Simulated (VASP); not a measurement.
# A VASP study of GdNi (PBEsol + U): structure first, properties next, part 10 of 14

Wanted: the relaxed cell of GdNi and its properties. The start is a cell from a database of measured crystal structures.

VASP 6.6.1, plane waves and PAW; the level of theory is named at each step.

Still holding for the runs below: The magnetic order is the lowest of the few collinear ones that converged above; longer or canted patterns were not tried. The k-mesh is coarse for a metal. A U on the itinerant d states of such a compound is hard to justify; it moves the bands at the Fermi level and favours large moments.

So far, largest spin moment in the PAW sphere (μB): step 2 (magnetic order: ferromagnetic) 7.01; step 3 (magnetic order: antiferromagnetic within the cell) 6.95; step 4 (magnetic order: antiferromagnetic, q = (0, 0, 1/2)) 6.96; step 6 (magnetic order: antiferromagnetic, q = (1/2, 1/2, 0)) 6.97; step 8 (full relaxation (PBEsol + U)) 7.01. The relaxed cell has a, b, c = 3.715, 10.228, 4.097 Å (conventional setting).

### Step 11. Bands along the symmetry lines (PBEsol + U)

Level of this step: PBEsol, DFT+U (Gd f 7 eV, Ni d 3 eV), spin-polarised from a ferromagnetic start; plane waves and PAW (Gd, Ni) (VASP).

Levels along the symmetry lines show where the bands peak and cross; KPOINTS_OPT computes them in the converged potential.

INCAR

```
SYSTEM = GdNi
PREC = Accurate
ENCUT = 450
EDIFF = 1E-06
NELM = 150
ISMEAR = 1
SIGMA = 0.2
LREAL = .FALSE.
ALGO = Normal
GGA = PS
NBANDS = 53
ISPIN = 2
MAGMOM = 7.015 7.015 -0.051 -0.051
LDAU = .TRUE.
LDAUTYPE = 2
LDAUL = 3 2
LDAUU = 7 3
LDAUJ = 0 0
LDAUPRINT = 1
LASPH = .TRUE.
LMAXMIX = 6
AMIX = 0.2
BMIX = 1E-04
AMIX_MAG = 0.8
BMIX_MAG = 1E-04
LORBIT = 11
LWAVE = .FALSE.
LCHARG = .FALSE.
KPAR = 8
```

POSCAR

```
GdNi
1.0
    1.8576797553     -5.1141178439      0.0000000000
    1.8576797553      5.1141178439      0.0000000000
    0.0000000000      0.0000000000      4.0971833396
Gd Ni
2 2
Direct
    0.8615442117      0.1384557883      0.2500000000
    0.1384557883      0.8615442117      0.7500000000
    0.5719458817      0.4280541183      0.2500000000
    0.4280541183      0.5719458817      0.7500000000
```

KPOINTS

```
Automatic mesh
0
Gamma
6 6 5
0 0 0
```

KPOINTS_OPT

```
Line mode
16
Line-mode
Reciprocal
  0.00000000   0.00000000   0.00000000 GAMMA
  0.28298680   0.28298680   0.00000000 X

  0.28298680   0.28298680   0.00000000 X
  0.00000000   0.50000000   0.00000000 S

  0.00000000   0.50000000   0.00000000 S
  0.00000000   0.50000000   0.50000000 R

  0.00000000   0.50000000   0.50000000 R
  0.28298680   0.28298680   0.50000000 A

  0.28298680   0.28298680   0.50000000 A
  0.00000000   0.00000000   0.50000000 Z

  0.00000000   0.00000000   0.50000000 Z
  0.00000000   0.00000000   0.00000000 GAMMA

  0.00000000   0.00000000   0.00000000 GAMMA
 -0.50000000   0.50000000   0.00000000 Y

 -0.50000000   0.50000000   0.00000000 Y
 -0.28298680   0.71701320   0.00000000 X1

 -0.28298680   0.71701320   0.00000000 X1
 -0.28298680   0.71701320   0.50000000 A1

 -0.28298680   0.71701320   0.50000000 A1
 -0.50000000   0.50000000   0.50000000 T

 -0.50000000   0.50000000   0.50000000 T
 -0.50000000   0.50000000   0.00000000 Y

  0.00000000   0.00000000   0.50000000 Z
 -0.50000000   0.50000000   0.50000000 T
```

The projector-augmented-wave data sets are Gd and Ni (PBE family, release 64).

On the command line:

```
mpirun -np 8 vasp_std
```

Log:

```text
[... set-up lines as in an earlier step ...]
 entering main loop
       N       E                     dE             d eps       ncg     rms          rms(c)
DAV:   1     0.418694864138E+03    0.41869E+03   -0.16068E+04 13220   0.462E+03
DAV:   2     0.791578270656E+02   -0.33954E+03   -0.27698E+03 11408   0.481E+02
DAV:   3    -0.507669844561E+01   -0.84235E+02   -0.79138E+02 10348   0.173E+02
DAV:   4    -0.191311137581E+02   -0.14054E+02   -0.13783E+02 14936   0.695E+01
DAV:   5    -0.217840590236E+02   -0.26529E+01   -0.26365E+01 16267   0.249E+01    0.672E+01
DAV:   6    -0.326340104428E+02   -0.10850E+02   -0.10598E+01 13871   0.135E+02    0.498E+01
DAV:   7    -0.334494738365E+02   -0.81546E+00   -0.46330E+00 15624   0.334E+01    0.533E+01
DAV:   8    -0.333402522643E+02    0.10922E+00   -0.12830E+00 15691   0.669E+00    0.483E+01
DAV:   9    -0.337016385300E+02   -0.36139E+00   -0.50020E-01 14144   0.818E+00    0.434E+01
DAV:  10    -0.332935179643E+02    0.40812E+00   -0.20938E+00 13392   0.139E+01    0.224E+01
DAV:  11    -0.333171847437E+02   -0.23667E-01   -0.57639E-01 14504   0.700E+00    0.102E+01
DAV:  12    -0.332572067961E+02    0.59978E-01   -0.10939E-01 15784   0.267E+00    0.553E+00
DAV:  13    -0.332504494592E+02    0.67573E-02   -0.41725E-02 15088   0.158E+00    0.578E+00
DAV:  14    -0.332510359837E+02   -0.58652E-03   -0.10839E-02 15256   0.527E-01    0.459E+00
DAV:  15    -0.332507840655E+02    0.25192E-03   -0.12472E-03 15456   0.305E-01    0.287E+00
DAV:  16    -0.332505411721E+02    0.24289E-03   -0.51942E-04 16200   0.170E-01    0.153E+00
DAV:  17    -0.332505273438E+02    0.13828E-04   -0.25400E-04 15768   0.101E-01    0.613E-01
DAV:  18    -0.332504898974E+02    0.37446E-04   -0.13531E-04 15448   0.101E-01    0.178E-01
DAV:  19    -0.332504906181E+02   -0.72066E-06   -0.38948E-05 14640   0.338E-02    0.161E-01
DAV:  20    -0.332504913612E+02   -0.74311E-06   -0.67309E-06 11958   0.207E-02
   1 F= -.33250491E+02 E0= -.33251359E+02  d E =0.260321E-02  mag=    14.8676
 Start KPOINTS_OPT (optional k-point list driver)
k-point batch [1-39\192]
       N       E                     dE             ncg
DAV:   1     0.627593089003E+04   -0.43191E+05    13235
DAV:   2    -0.714871027353E+04   -0.13425E+05    11191
DAV:   3    -0.104313063309E+05   -0.32826E+04     9983
DAV:   4    -0.109969819008E+05   -0.56568E+03    14890
DAV:   5    -0.110889209430E+05   -0.91939E+02    15729
DAV:   6    -0.110987749489E+05   -0.98540E+01    15608
DAV:   7    -0.110996124916E+05   -0.83754E+00    15259
DAV:   8    -0.110996758690E+05   -0.63377E-01    14912
DAV:   9    -0.110996803951E+05   -0.45261E-02    14843
DAV:  10    -0.110996808696E+05   -0.47450E-03    13808
DAV:  11    -0.110996809094E+05   -0.39789E-04    10267
DAV:  12    -0.110996809159E+05   -0.65775E-05     7752
DAV:  13    -0.110996809167E+05   -0.80321E-06     5852
[...]
k-point batch [157-192\192]
       N       E                     dE             ncg
DAV:   1     0.105234768704E+05   -0.39072E+05    12213
DAV:   2    -0.187723901963E+04   -0.12401E+05    10289
DAV:   3    -0.492342691215E+04   -0.30462E+04     9108
DAV:   4    -0.545194331139E+04   -0.52852E+03    13464
DAV:   5    -0.555154195471E+04   -0.99599E+02    14426
DAV:   6    -0.556136657228E+04   -0.98246E+01    14219
DAV:   7    -0.556224837300E+04   -0.88180E+00    13704
DAV:   8    -0.556232200038E+04   -0.73627E-01    13542
DAV:   9    -0.556232699414E+04   -0.49938E-02    13208
DAV:  10    -0.556232755969E+04   -0.56555E-03    12632
DAV:  11    -0.556232760360E+04   -0.43908E-04     9032
DAV:  12    -0.556232761151E+04   -0.79090E-05     6296
DAV:  13    -0.556232761246E+04   -0.94755E-06     5056
```

Wall time 3.2 min (8 MPI ranks of Intel Xeon 6975P-C (Granite Rapids), shared host); peak memory 4.3 GiB.

From OUTCAR (step 11):

```text
   k-points           NKPTS =     39   k-points in BZ     NKDIM =     39   number of bands    NBANDS=     53

   NELECT =      56.0000    total number of electrons

atom =   1  type =  1  l = 3

 onsite density matrix

spin component  1

  0.9904  0.0000  0.0002 -0.0000 -0.0000  0.0000  0.0000
  0.0000  0.9906  0.0000 -0.0000  0.0000 -0.0000  0.0000
  0.0002  0.0000  0.9903  0.0000 -0.0000  0.0000 -0.0000
 -0.0000 -0.0000  0.0000  0.9908 -0.0000 -0.0003 -0.0000
 -0.0000  0.0000 -0.0000 -0.0000  0.9903 -0.0000 -0.0001
  0.0000 -0.0000  0.0000 -0.0003 -0.0000  0.9906  0.0000
  0.0000  0.0000 -0.0000 -0.0000 -0.0001  0.0000  0.9904

spin component  2

  0.0025 -0.0000  0.0006 -0.0000 -0.0000 -0.0000  0.0000
 -0.0000  0.0030 -0.0000 -0.0000  0.0000  0.0000 -0.0000
  0.0006 -0.0000  0.0023  0.0000 -0.0000 -0.0000 -0.0000
 -0.0000 -0.0000  0.0000  0.0024  0.0000 -0.0005 -0.0000
 -0.0000  0.0000 -0.0000  0.0000  0.0032  0.0000  0.0006
 -0.0000  0.0000 -0.0000 -0.0005  0.0000  0.0033  0.0000
  0.0000 -0.0000 -0.0000 -0.0000  0.0006  0.0000  0.0029

 occupancies and eigenvectors

  o =  0.0018  v =  0.0000  0.0000  0.0000  0.0000  0.0000  0.0000  0.0000 -0.6360 -0.0000  0.7717 -0.0000  0.0000 -0.0000  0.0000      0.0000  0.0000  0.0000  0.0000  0.0000  0.0000  0.0000  0.0000  0.0000  0.0000  0.0000  0.0000  0.0000  0.0000
  o =  0.0022  v =  0.0000  0.0000  0.0000  0.0000  0.0000  0.0000  0.0000 -0.0000 -0.0000  0.0000  0.9250 -0.0000  0.3799  0.0000      0.0000  0.0000  0.0000  0.0000  0.0000  0.0000  0.0000  0.0000  0.0000  0.0000  0.0000  0.0000  0.0000  0.0000
  o =  0.0024  v =  0.0000  0.0000  0.0000  0.0000  0.0000  0.0000  0.0000 -0.0000  0.0000 -0.0000 -0.0000 -0.6122 -0.0000  0.7907      0.0000  0.0000  0.0000  0.0000  0.0000  0.0000  0.0000  0.0000  0.0000  0.0000  0.0000  0.0000  0.0000  0.0000
  o =  0.0030  v =  0.0000  0.0000  0.0000  0.0000  0.0000  0.0000  0.0000  0.0000 -1.0000  0.0000 -0.0000  0.0000 -0.0000 -0.0000      0.0000  0.0000  0.0000  0.0000  0.0000  0.0000  0.0000  0.0000  0.0000  0.0000  0.0000  0.0000  0.0000  0.0000
  o =  0.0030  v =  0.0000  0.0000  0.0000  0.0000  0.0000  0.0000  0.0000  0.7717  0.0000  0.6360 -0.0000 -0.0000  0.0000  0.0000      0.0000  0.0000  0.0000  0.0000  0.0000  0.0000  0.0000  0.0000  0.0000  0.0000  0.0000  0.0000  0.0000  0.0000
  o =  0.0035  v =  0.0000  0.0000  0.0000  0.0000  0.0000  0.0000  0.0000 -0.0000 -0.0000 -0.0000 -0.3799  0.0000  0.9250  0.0000      0.0000  0.0000  0.0000  0.0000  0.0000  0.0000  0.0000  0.0000  0.0000  0.0000  0.0000  0.0000  0.0000  0.0000
  o =  0.0036  v =  0.0000  0.0000  0.0000  0.0000  0.0000  0.0000  0.0000  0.0000  0.0000 -0.0000  0.0000  0.7907 -0.0000  0.6122      0.0000  0.0000  0.0000  0.0000  0.0000  0.0000  0.0000  0.0000  0.0000  0.0000  0.0000  0.0000  0.0000  0.0000
  o =  0.9902  v =  0.6196  0.0000 -0.7849 -0.0000 -0.0000  0.0000 -0.0000  0.0000  0.0000  0.0000  0.0000  0.0000  0.0000  0.0000      0.0000  0.0000  0.0000  0.0000  0.0000  0.0000  0.0000  0.0000  0.0000  0.0000  0.0000  0.0000  0.0000  0.0000
  o =  0.9902  v = -0.0000 -0.0000  0.0000  0.0000 -0.9139  0.0000 -0.4060  0.0000  0.0000  0.0000  0.0000  0.0000  0.0000  0.0000      0.0000  0.0000  0.0000  0.0000  0.0000  0.0000  0.0000  0.0000  0.0000  0.0000  0.0000  0.0000  0.0000  0.0000
  o =  0.9904  v =  0.0000 -0.0000 -0.0000 -0.5823 -0.0000 -0.8130  0.0000  0.0000  0.0000  0.0000  0.0000  0.0000  0.0000  0.0000      0.0000  0.0000  0.0000  0.0000  0.0000  0.0000  0.0000  0.0000  0.0000  0.0000  0.0000  0.0000  0.0000  0.0000
  o =  0.9904  v = -0.0000 -0.0000 -0.0000  0.0000 -0.4060  0.0000  0.9139  0.0000  0.0000  0.0000  0.0000  0.0000  0.0000  0.0000      0.0000  0.0000  0.0000  0.0000  0.0000  0.0000  0.0000  0.0000  0.0000  0.0000  0.0000  0.0000  0.0000  0.0000
[...]
0.0000  0.8058  0.0000  0.0000  0.0000
  0.0000  0.0000  0.8520 -0.0000  0.0194
  0.0000  0.0000 -0.0000  0.8751 -0.0000
  0.0000  0.0000  0.0194 -0.0000  0.8423

spin component  2

  0.8777  0.0000  0.0000 -0.0000 -0.0000
  0.0000  0.8435  0.0000 -0.0000 -0.0000
  0.0000  0.0000  0.8615 -0.0000  0.0201
 -0.0000 -0.0000 -0.0000  0.8932 -0.0000
 -0.0000 -0.0000  0.0201 -0.0000  0.8609

 occupancies and eigenvectors

  o =  0.8058  v =  0.0000 -1.0000  0.0000 -0.0000 -0.0000  0.0000  0.0000  0.0000  0.0000  0.0000      0.0000  0.0000  0.0000  0.0000  0.0000  0.0000  0.0000  0.0000  0.0000  0.0000
  o =  0.8271  v =  0.0000 -0.0000 -0.6156 -0.0000  0.7881  0.0000  0.0000  0.0000  0.0000  0.0000      0.0000  0.0000  0.0000  0.0000  0.0000  0.0000  0.0000  0.0000  0.0000  0.0000
  o =  0.8411  v =  0.0000  0.0000  0.0000  0.0000  0.0000  0.0000 -0.0000 -0.7016  0.0000  0.7126      0.0000  0.0000  0.0000  0.0000  0.0000  0.0000  0.0000  0.0000  0.0000  0.0000
  o =  0.8435  v =  0.0000  0.0000  0.0000  0.0000  0.0000  0.0000  1.0000 -0.0000  0.0000  0.0000      0.0000  0.0000  0.0000  0.0000  0.0000  0.0000  0.0000  0.0000  0.0000  0.0000
  o =  0.8663  v =  1.0000  0.0000  0.0000  0.0000  0.0000  0.0000  0.0000  0.0000  0.0000  0.0000      0.0000  0.0000  0.0000  0.0000  0.0000  0.0000  0.0000  0.0000  0.0000  0.0000
  o =  0.8672  v =  0.0000 -0.0000 -0.7881 -0.0000 -0.6156  0.0000  0.0000  0.0000  0.0000  0.0000      0.0000  0.0000  0.0000  0.0000  0.0000  0.0000  0.0000  0.0000  0.0000  0.0000
  o =  0.8751  v =  0.0000  0.0000  0.0000 -1.0000 -0.0000  0.0000  0.0000  0.0000  0.0000  0.0000      0.0000  0.0000  0.0000  0.0000  0.0000  0.0000  0.0000  0.0000  0.0000  0.0000
  o =  0.8777  v =  0.0000  0.0000  0.0000  0.0000  0.0000  1.0000  0.0000  0.0000  0.0000  0.0000      0.0000  0.0000  0.0000  0.0000  0.0000  0.0000  0.0000  0.0000  0.0000  0.0000
  o =  0.8813  v =  0.0000  0.0000  0.0000  0.0000  0.0000  0.0000 -0.0000  0.7126 -0.0000  0.7016      0.0000  0.0000  0.0000  0.0000  0.0000  0.0000  0.0000  0.0000  0.0000  0.0000
  o =  0.8932  v =  0.0000  0.0000  0.0000  0.0000  0.0000  0.0000  0.0000 -0.0000 -1.0000 -0.0000      0.0000  0.0000  0.0000  0.0000  0.0000  0.0000  0.0000  0.0000  0.0000  0.0000

 E-fermi :   5.1371

 spin component 1
 k-point     1 :       0.0000    0.0000    0.0000
  band No.  band energies     occupation
    ...
     30       3.2624      1.00000
     31       3.4482      1.00000
     32       3.4878      1.00000
     33       3.6286      1.00000
     34       3.9060      1.00000
     35       5.8396     -0.00000
     36       6.0032     -0.00000
     37       6.1111     -0.00000
     38       6.8649     -0.00000
     39       7.1947     -0.00000
    ...

 k-point     2 :       0.1667   -0.0000    0.0000
  band No.  band energies     occupation
    ...
     31       3.3603      1.00000
     32       3.4942      1.00000
     33       3.7114      1.00000
     34       3.8347      1.00000
     35       4.9987      0.95700
     36       5.4952     -0.01480
     37       6.2021     -0.00000
     38       6.8936     -0.00000
     39       7.0167     -0.00000
     40       7.6913     -0.00000
    ...

  Total       -0.0684938     -0.0584708     -0.0812016      0.0000000      0.0000000      0.0000000
  in kB       -1.4096292     -1.2033523     -1.6711604      0.0000000      0.0000000      0.0000000
  external PRESSURE =      -1.4280473 kB  Pullay stress =       0.0000000 kB

 POSITION                                       TOTAL-FORCE (eV/Angst)
 -----------------------------------------------------------------------------------
      1.85768     -3.69796      1.02430         0.000000     -0.001606      0.000000
      1.85768      3.69796      3.07289         0.000000      0.001606      0.000000
      1.85768     -0.73588      1.02430         0.000000     -0.000484      0.000000
      1.85768      0.73588      3.07289         0.000000      0.000484     -0.000000
 -----------------------------------------------------------------------------------
    total drift:                                0.000000      0.000000     -0.000000

  FREE ENERGIE OF THE ION-ELECTRON SYSTEM (eV)
  ---------------------------------------------------
  free  energy   TOTEN  =       -33.2504913612 eV

  energy  without entropy=      -33.2530945754  energy(sigma->0) =      -33.25135910

 magnetization (x)
# of ion       s       p       d       f       tot
--------------------------------------------------
    1        0.007  -0.056   0.155   6.909   7.015
    2        0.007  -0.056   0.155   6.909   7.015
    3       -0.003   0.049  -0.096   0.000  -0.051
    4       -0.003   0.049  -0.096   0.000  -0.051
--------------------------------------------------
tot          0.006  -0.013   0.118  13.818  13.928

[... 8 parts as in an earlier step ...]

[... 13 further parts left out ...]
```

Spin-orbit coupling is off here; with elements this heavy it splits and shifts levels by tenths of an eV or more.

This step gave:

- SCF cycles: 20
- bands: 53
- pressure: -0.1428 GPa

Spin up. Electronic bands along the path, in eV, zero at the Fermi level; # counts the bands kept:

```csv
point,#25,#26,#27,#28,#29,#30,#31,#32
Γ,-1.51,-1.23,0.70,0.87,0.97,1.73,2.06,2.24
X,-1.39,-1.26,-0.91,-0.58,0.02,0.92,2.00,2.79
S,-1.49,-1.34,-0.73,-0.41,0.40,0.44,1.51,2.42
R,-1.28,-1.28,0.09,0.09,0.49,0.49,0.94,0.94
A,-1.31,-1.31,-0.40,-0.40,0.56,0.56,1.36,1.36
Z,-1.41,-1.41,0.25,0.25,0.82,0.82,0.94,0.94
Γ,-1.51,-1.23,0.70,0.87,0.97,1.73,2.06,2.24
Y,-1.61,-1.34,0.19,0.67,1.01,1.94,2.22,2.24
X1,-1.39,-1.26,-0.91,-0.58,0.02,0.92,2.00,2.79
A1,-1.31,-1.31,-0.40,-0.40,0.56,0.56,1.36,1.36
T,-1.71,-1.71,-0.40,-0.40,1.75,1.75,1.92,1.92
Y,-1.61,-1.34,0.19,0.67,1.01,1.94,2.22,2.24
jump to Z,-1.41,-1.41,0.25,0.25,0.82,0.82,0.94,0.94
T,-1.71,-1.71,-0.40,-0.40,1.75,1.75,1.92,1.92
```

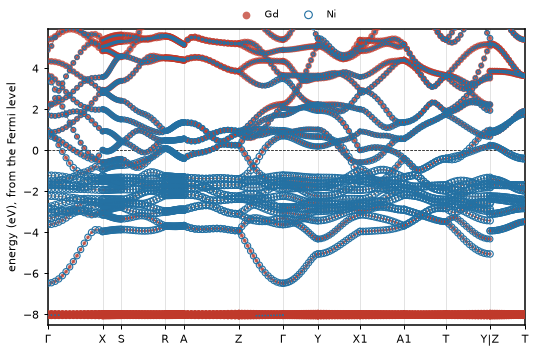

Electronic bands along the path; dots are coloured as in the legend, and their area grows with the weight.

Spin down. The electronic bands at the labelled points (eV, zero at the Fermi level; # counts the bands kept):

```csv
point,#9,#10,#11,#12,#13,#14,#15,#16
Γ,-1.77,-1.67,-1.46,-1.39,1.13,1.57,1.59,2.39
X,-1.60,-1.58,-1.42,-1.09,-0.58,0.10,0.49,1.55
S,-1.77,-1.63,-1.48,-1.46,-0.34,0.24,0.89,0.96
R,-1.67,-1.67,-1.26,-1.26,0.59,0.59,1.17,1.17
A,-1.69,-1.69,-1.24,-1.24,0.12,0.12,1.22,1.22
Z,-1.77,-1.77,-1.41,-1.41,0.73,0.73,1.55,1.55
Γ,-1.77,-1.67,-1.46,-1.39,1.13,1.57,1.59,2.39
Y,-1.86,-1.85,-1.64,-1.50,0.73,1.19,1.60,2.37
X1,-1.60,-1.58,-1.42,-1.09,-0.58,0.10,0.49,1.55
A1,-1.69,-1.69,-1.24,-1.24,0.12,0.12,1.22,1.22
T,-1.83,-1.83,-1.79,-1.79,-0.09,-0.09,2.34,2.34
Y,-1.86,-1.85,-1.64,-1.50,0.73,1.19,1.60,2.37
jump to Z,-1.77,-1.77,-1.41,-1.41,0.73,0.73,1.55,1.55
T,-1.83,-1.83,-1.79,-1.79,-0.09,-0.09,2.34,2.34
```

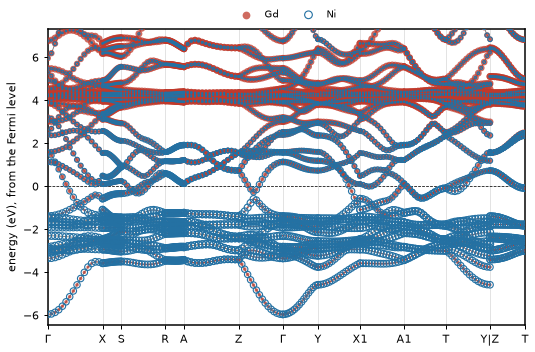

Electronic bands along the path; dots are coloured as in the legend, and their area grows with the weight.

There is no gap at this level.

(Part 10 of 14 ends here.)

[Lines on the potential files, build, host, timing and source positions are cut from VASP's logs without a mark.]

[Logs are printed without paths, hosts, clocks, repeated set-up lines and the standing remarks that a program may print on its own settings, such as how far it seeks lower states.]

[Hosts, paths, dates, database ids (printed as entryN), source tags and the programs' standing remarks are cut or masked in the printed files.]

[A measured line is paired with the nearest computed mode of its activity, which favours agreement.]

[In band tables of VASP the shares of atoms and orbitals are scaled to a sum of 1 inside the atoms' spheres.]
